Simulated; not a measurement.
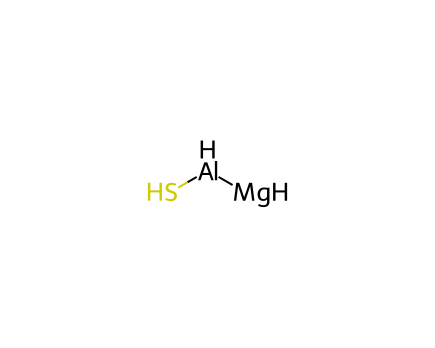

A structural formula.

Write the SMILES.

[MgH][AlH][SH]

What is the molecular formula?

AlH3MgS.

An optimisation with PBE0-D4/def2-TZVP gave a structure of which point group?

Cs.

The parts below concern this one geometry. Atoms keep their numbers from picture to picture. Computed geometry: PBE0-D4/def2-TZVP optimisation. No frequency run is at hand to confirm it as a minimum.

### Shape

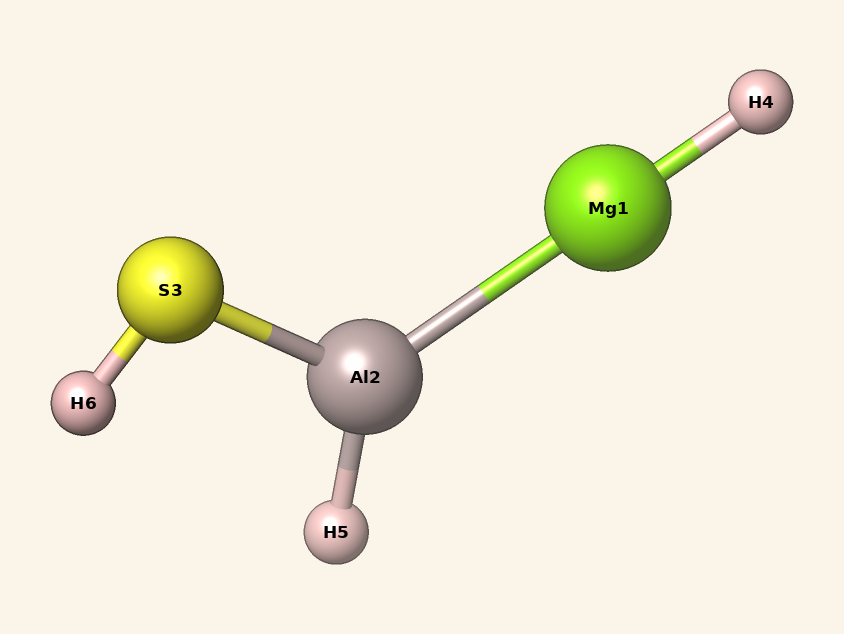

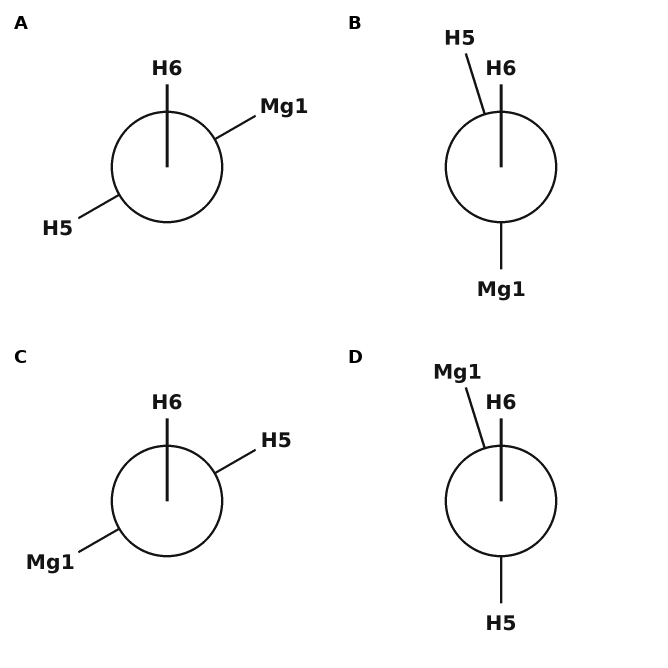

Distant atoms are faded towards the background colour. Bonds that would overlap in a projection are set slightly apart. No frequency run is at hand to confirm it as a minimum.

Which Newman projection shows the view along S3–Al2, with S3 in front?

B. The torsion angle H6–S3–Al2–Mg1 is 180°, antiperiplanar (anti).

### Charges

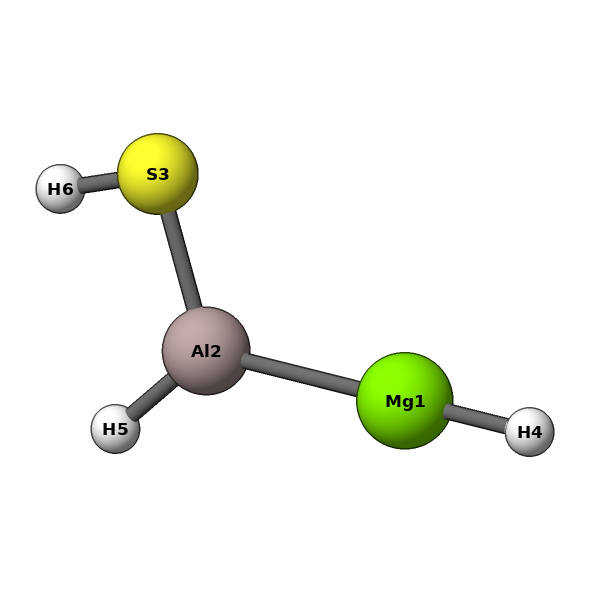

The questions are on Mulliken charges. No frequency run is at hand to confirm it as a minimum. Properties computed with RKS PBE0-D4/def2-TZVP.

Which atom carries the highest charge (most positive or least negative)?

Al2 (0.24 e).

And the lowest?

S3 (−0.36 e).

List the Mulliken charges.

| atom | value (e) |
| --- | --- |
| Mg1 | 0.22 |
| Al2 | 0.24 |
| S3 | −0.36 |
| H4 | −0.16 |
| H5 | −0.11 |
| H6 | 0.17 |

### Dipole moment

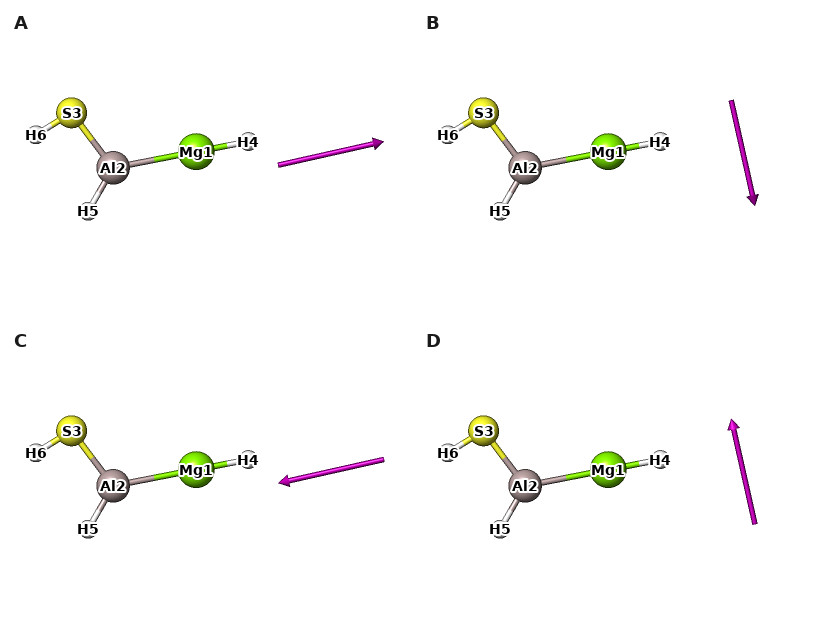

The same molecule four times, each with an arrow. No frequency run is at hand to confirm it as a minimum. Properties computed with RKS PBE0-D4/def2-TZVP.

Which arrow points along the dipole moment, from the negative to the positive end?

B. The dipole moment is 1.08 D; it points from the side of S3 to the side of H5 (the outermost atoms at the two ends).

### Electronic properties

No frequency run is at hand to confirm it as a minimum. Method: RKS PBE0-D4/def2-TZVPP.

What does the calculation give?

- HOMO energy (Kohn–Sham orbital): −6.47 eV
- LUMO energy (Kohn–Sham orbital): −2.08 eV
- HOMO–LUMO gap: 4.39 eV

Mulliken values depend strongly on the basis set and can even reverse the polarity of a bond.

Wall times with 6 atoms in the input: PBE0-D4/def2-TZVPP, 1.9 s; PBE0-D4/def2-TZVP relaxation, 15 s. They ran on 2 threads of Arm Neoverse V1. Launch command: `dft run in.yaml --threads 2 --pin off --events-out ev --progress --plain --max-ram 4352MiB`. The times give a sense of scale, and aren't a controlled comparison. The hosts were shared, so the times are rough. The program was a development build.
